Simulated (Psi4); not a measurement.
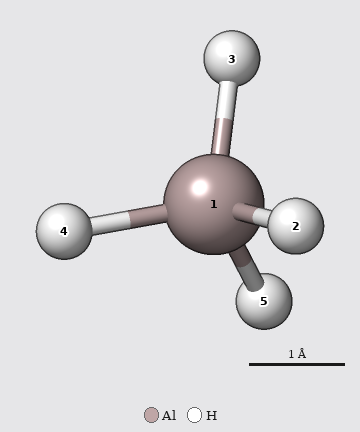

Fig. 1: The input geometry (ball-and-stick view, seen at a tilt; atoms are numbered from 1 in the order of the input). Sticks mark near contacts. Bond lengths as drawn: Al–H 1.63 Å.

**Geometry relaxation of AlH4 (charge −1) (part 1 of 3)**

The run: geometry relaxation of AlH4, charge −1, SMILES [AlH4-]. Method and program: HF/6-31G*, RHF (Psi4 1.11).

The geometry comes from this level: GFN2-xTB.

### Input file (calc.dat)
```
memory 1600 mb

molecule system {
  -1 1
  Al    -0.000020     0.000060    -0.001080
  H      1.443510    -0.504270     0.556410
  H     -1.182970    -0.604500     0.939130
  H     -0.203840    -0.517130    -1.530710
  H     -0.056670     1.625850     0.036250
  symmetry c1
}

set basis 6-31G*
set geom_maxiter 60

opt("scf")
print_variables()
```

Machine: 1 thread of Intel Xeon (Sapphire Rapids), 16 GiB of memory available, shared host.

Launched with:
```bash
psi4 -i calc.dat -o calc.out -n 1
```

### Log
```
Psi4 1.11 release

gradient() will perform analytic gradient computation.

   => Loading Basis Set <=

    Name: 6-31G*
    Role: ORBITAL
    Keyword: BASIS

         ---------------------------------------------------------
                                   SCF
                              RHF Reference
                        1 Threads,   1525 MiB Core
         ---------------------------------------------------------

  ==> Geometry <==

    Molecular point group: c1
    Full point group: C1

    Geometry (in Angstrom), charge = -1, multiplicity = 1:

       Center              X                  Y                   Z               Mass
    ------------   -----------------  -----------------  -----------------  -----------------
         AL          -0.000003574673     0.000009424138    -0.000175483942    26.981538530000
         H            1.443526425327    -0.504320575862     0.557314516058     1.007825032230
         H           -1.182953574673    -0.604550575862     0.940034516058     1.007825032230
         H           -0.203823574673    -0.517180575862    -1.529805483942     1.007825032230
         H           -0.056653574673     1.625799424138     0.037154516058     1.007825032230

  Running in c1 symmetry.

  Rotational constants: A =      2.37020  B =      2.36768  C =      2.36687 [cm^-1]
  Rotational constants: A =  71056.81691  B =  70981.25435  C =  70956.97818 [MHz]
  Nuclear repulsion =   18.102884358391940

  Charge       = -1
  Multiplicity = 1
  Electrons    = 18
  Nalpha       = 9
  Nbeta        = 9

  ==> Algorithm <==

  SCF Algorithm Type is DF.
  DIIS enabled.
  MOM disabled.
  Fractional occupation disabled.
  Guess Type is SAD.
  Energy threshold   = 1.00e-08
  Density threshold  = 1.00e-08
  Integral threshold = 1.00e-12

  ==> Primary Basis <==

  Basis Set: 6-31G*
    Blend: 6-31G*
    Number of shells: 16
    Number of basis functions: 27
    Number of Cartesian functions: 27
    Spherical Harmonics?: false
    Max angular momentum: 2

   => Loading Basis Set <=

    Name: (6-31G* AUX)
    Role: JKFIT
    Keyword: DF_BASIS_SCF

  ==> Integral Setup <==

  DFHelper Memory: AOs need 0.002 GiB; user supplied 1.118 GiB.
  SCF_SUBTYPE=INCORE selected. In-core MEM_DF algorithm will be used.
  Using in-core AOs.

  ==> MemDFJK: Density-Fitted J/K Matrices <==

    J tasked:                   Yes
    K tasked:                   Yes
    wK tasked:                   No
    Memory [MiB]:              1144
    Algorithm:                 Core
    Schwarz Cutoff:           1E-12
    Mask sparsity (%):       0.0000
    Fitting Condition:        1E-10

   => Auxiliary Basis Set <=

  Basis Set: (6-31G* AUX)
    Blend: CC-PVDZ-JKFIT
    Number of shells: 72
    Number of basis functions: 230
    Number of Cartesian functions: 230
    Spherical Harmonics?: false
    Max angular momentum: 3

  Minimum eigenvalue in the overlap matrix is 1.0719184169E-02.
  Reciprocal condition number of the overlap matrix is 2.2070191163E-03.
    Using symmetric orthogonalization.

  ==> Pre-Iterations <==

  SCF Guess: Superposition of Atomic Densities via on-the-fly atomic UHF (no occupation information).

   -------------------------
    Irrep   Nso     Nmo
   -------------------------
     A         27      27
   -------------------------
    Total      27      27
   -------------------------

  ==> Iterations <==

                           Total Energy        Delta E     RMS |[F,P]|

   @DF-RHF iter SAD:  -243.45156436237545   -2.43452e+02   0.00000e+00
   @DF-RHF iter   1:  -244.19546298270473   -7.43899e-01   4.30042e-03 DIIS/ADIIS
   @DF-RHF iter   2:  -244.21222468119763   -1.67617e-02   8.06164e-04 DIIS/ADIIS
   @DF-RHF iter   3:  -244.21270484495764   -4.80164e-04   1.98306e-04 DIIS/ADIIS
   @DF-RHF iter   4:  -244.21275973818260   -5.48932e-05   3.00345e-05 DIIS
   @DF-RHF iter   5:  -244.21276140171221   -1.66353e-06   3.53531e-06 DIIS
   @DF-RHF iter   6:  -244.21276142242309   -2.07109e-08   3.06050e-07 DIIS
   @DF-RHF iter   7:  -244.21276142251904   -9.59517e-11   2.27664e-08 DIIS
   @DF-RHF iter   8:  -244.21276142251963   -5.96856e-13   2.90792e-09 DIIS
  Energy and wave function converged.

  ==> Post-Iterations <==

    Orbital Energies [Eh]
    ---------------------

    Doubly Occupied:

       1A    -58.202392     2A     -4.626101     3A     -2.940376
       4A     -2.940376     5A     -2.940371     6A     -0.351760
       7A     -0.189374     8A     -0.189172     9A     -0.189052

    Virtual:

      10A      0.333447    11A      0.333506    12A      0.333638
      13A      0.400495    14A      0.538508    15A      0.574498
      16A      0.574572    17A      0.574674    18A      0.900973
      19A      0.900975    20A      1.004768    21A      1.004797
      22A      1.004889    23A      1.461266    24A      1.575593
      25A      1.576013    26A      1.576050    27A      2.612704

    Final Occupation by Irrep:
              A
    DOCC [     9 ]
    NA   [     9 ]
    NB   [     9 ]

  @DF-RHF Final Energy:  -244.21276142251963

   => Energetics <=

    Nuclear Repulsion Energy =             18.1028843583919397
    One-Electron Energy =                -379.4933437803077254
    Two-Electron Energy =                 117.1776979993961731
    Total Energy =                       -244.2127614225196339

Computation Completed

Properties will be evaluated at   0.000000,   0.000000,   0.000000 [a0]

Properties computed using the SCF density matrix

 Multipole Moments:

 ------------------------------------------------------------------------------------
     Multipole            Electronic (a.u.)      Nuclear  (a.u.)        Total (a.u.)
 ------------------------------------------------------------------------------------

 L = 1.  Multiply by 2.5417464519 to convert [e a0] to [Debye]
 Dipole X            :         -0.0001973            0.0000930           -0.0001042
 Dipole Y            :          0.0006338           -0.0002453            0.0003885
 Dipole Z            :         -0.0089762            0.0045670           -0.0044091
 Magnitude           :                                                    0.0044274

 ------------------------------------------------------------------------------------

	total time  =          0 seconds =       0.00 minutes

         ------------------------------------------------------------
                                   SCF GRAD
         ------------------------------------------------------------

  ==> Geometry <==

    Molecular point group: c1
    Full point group: C1

    Geometry (in Angstrom), charge = -1, multiplicity = 1:

       Center              X                  Y                   Z               Mass
    ------------   -----------------  -----------------  -----------------  -----------------
         AL          -0.000003574673     0.000009424138    -0.000175483942    26.981538530000
         H            1.443526425327    -0.504320575862     0.557314516058     1.007825032230
         H           -1.182953574673    -0.604550575862     0.940034516058     1.007825032230
         H           -0.203823574673    -0.517180575862    -1.529805483942     1.007825032230
         H           -0.056653574673     1.625799424138     0.037154516058     1.007825032230

  Nuclear repulsion =   18.102884358391940

  ==> Basis Set <==

  Basis Set: 6-31G*
    Blend: 6-31G*
    Number of shells: 16
    Number of basis functions: 27
    Number of Cartesian functions: 27
    Spherical Harmonics?: false
    Max angular momentum: 2

  ==> DFJKGrad: Density-Fitted SCF Gradients <==

    Gradient:                    1
    J tasked:                  Yes
    K tasked:                  Yes
    wK tasked:                  No
    Integrals threads:           1
    Memory [MiB]:             1144
    Schwarz Cutoff:          1E-12
    Fitting Condition:       1E-10

   => Auxiliary Basis Set <=

  Basis Set: (6-31G* AUX)
    Blend: CC-PVDZ-JKFIT
    Number of shells: 72
    Number of basis functions: 230
    Number of Cartesian functions: 230
    Spherical Harmonics?: false
    Max angular momentum: 3

  -Total Gradient:
     Atom            X                  Y                   Z
    ------   -----------------  -----------------  -----------------
       1       -0.000009406629     0.000065268858    -0.000210114738
       2       -0.005221400421     0.001829539064    -0.001905952110
       3        0.004306974842     0.002192246104    -0.003318939402
       4        0.000709756301     0.001826193017     0.005476917818
       5        0.000214075907    -0.005913247044    -0.000041911568

	total time  =          0 seconds =       0.00 minutes

    			-----------------------------------------

    			 OPTKING 3.0: for geometry optimizations

    			        with contributions from

    			-----------------------------------------

	                            ===> Fragment 1 <==

	 Z (Atomic Numbers)          Masses                          Geom
	      13.000000            26.981539         -0.00000676  0.00001781 -0.00033162
	       1.000000             1.007825          2.72786960 -0.95302777  1.05317180
	       1.000000             1.007825         -2.23545828 -1.14243502  1.77640778
	       1.000000             1.007825         -0.38517073 -0.97732965 -2.89091339
	       1.000000             1.007825         -0.10705974  3.07231565  0.07021186

	 - Coordinate -           - BOHR/RAD -       - ANG/DEG -
	 R(1,2)           =         3.075626           1.627551
	 R(1,3)           =         3.075589           1.627531
	 R(1,4)           =         3.075552           1.627512
	 R(1,5)           =         3.074972           1.627205
	 B(2,1,3)         =         1.908874         109.370418
	 B(2,1,4)         =         1.911909         109.544335
	 B(2,1,5)         =         1.909878         109.427929
	 B(3,1,4)         =         1.911214         109.504486
	 B(3,1,5)         =         1.909832         109.425327
	 B(4,1,5)         =         1.912088         109.554580
	 O(2,1,3,4)       =         0.955507          54.746528
	 O(2,1,3,5)       =        -0.958228         -54.902398
	 O(2,1,4,5)       =         0.954066          54.663930
	 O(3,1,2,4)       =        -0.955856         -54.766528
	 O(3,1,2,5)       =         0.958250          54.903704
	 O(3,1,4,5)       =        -0.954808         -54.706484
	 O(4,1,2,3)       =         0.954340          54.679676
	 O(4,1,2,5)       =        -0.952963         -54.600776
	 O(4,1,3,5)       =         0.953682          54.641937
	 O(5,1,2,3)       =        -0.957748         -54.874900
	 O(5,1,2,4)       =         0.953976          54.658800
	 O(5,1,3,4)       =        -0.954370         -54.681394

	        --- Internal Coordinate Step in ANG or DEG, aJ/ANG or AJ/DEG ---
	-------------------------------------------------------------------------------
	           Coordinate      Previous         Force          Change          New
	           ----------      --------        ------          ------        ------
	               R(1,2)       1.62755        0.04820        0.02494       1.65250
	               R(1,3)       1.62753        0.04830        0.02499       1.65252
	               R(1,4)       1.62751        0.04792        0.02480       1.65231
	               R(1,5)       1.62720        0.04874        0.02520       1.65241
	             B(2,1,3)     109.37042        0.00000        0.03795     109.40837
	             B(2,1,4)     109.54434       -0.00000       -0.02899     109.51534
	             B(2,1,5)     109.42793        0.00000        0.01699     109.44492
	             B(3,1,4)     109.50449       -0.00000       -0.01239     109.49209
	             B(3,1,5)     109.42533        0.00000        0.01647     109.44180
	             B(4,1,5)     109.55458       -0.00000       -0.02988     109.52470
	           O(2,1,3,4)      54.74653       -0.00000       -0.00268      54.74385
	           O(2,1,3,5)     -54.90240        0.00001        0.06303     -54.83937
	           O(2,1,4,5)      54.66393        0.00000        0.02705      54.69098
	           O(3,1,2,4)     -54.76653        0.00000        0.01102     -54.75550
	           O(3,1,2,5)      54.90370       -0.00001       -0.06277      54.84094
	           O(3,1,4,5)     -54.70648       -0.00000       -0.01090     -54.71739
	           O(4,1,2,3)      54.67968        0.00000        0.02238      54.70206
	           O(4,1,2,5)     -54.60078       -0.00000       -0.05038     -54.65116
	           O(4,1,3,5)      54.64194        0.00000        0.03403      54.67597
	           O(5,1,2,3)     -54.87490        0.00000        0.05226     -54.82264
	           O(5,1,2,4)      54.65880        0.00000        0.02750      54.68630
	           O(5,1,3,4)     -54.68139       -0.00000       -0.01967     -54.70107
	-------------------------------------------------------------------------------

	                                 ==> Convergence Check <==

	Measures of convergence in internal coordinates in au.

	Criteria marked as inactive (o), active & met (*), and active & unmet ( ).
```

Timing: the Psi4 run behind this (5 atoms in its input) took 2.6 s on one thread of Intel Xeon Platinum 8488C (Sapphire Rapids). The machine was shared with other jobs, which can slow a run.
